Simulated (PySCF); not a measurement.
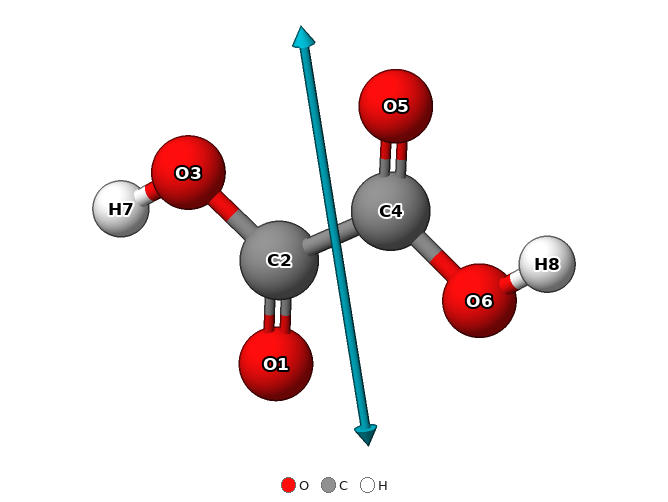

The double arrow shows the direction of the transition dipole to excited singlet state 4 (its length means nothing). Computed geometry: PBE0-D3(BJ)/def2-SVP optimisation. No frequency run is at hand to confirm it as a minimum. Method: TDDFT B3LYP/def2-SVPD, vertical, IEF-PCM acetone (non-equilibrium linear response), core orbitals frozen in the response (PySCF 2.14.0).

**How is the transition polarised?**

In the molecular plane, at 67° to the long direction O3···O6.

**Where does the transition lie, and how strong is it?**

6.95 eV (178 nm), oscillator strength 0.16, mainly HOMO−3 → LUMO (weight 0.92); transition dipole 2.50 D.

The TDDFT B3LYP/def2-SVPD run behind this (8 atoms in its input) needed 11 s of wall time on one thread of Arm Neoverse V2, with a peak memory of 0.65 GiB. The host was shared with other jobs, which can slow a run.
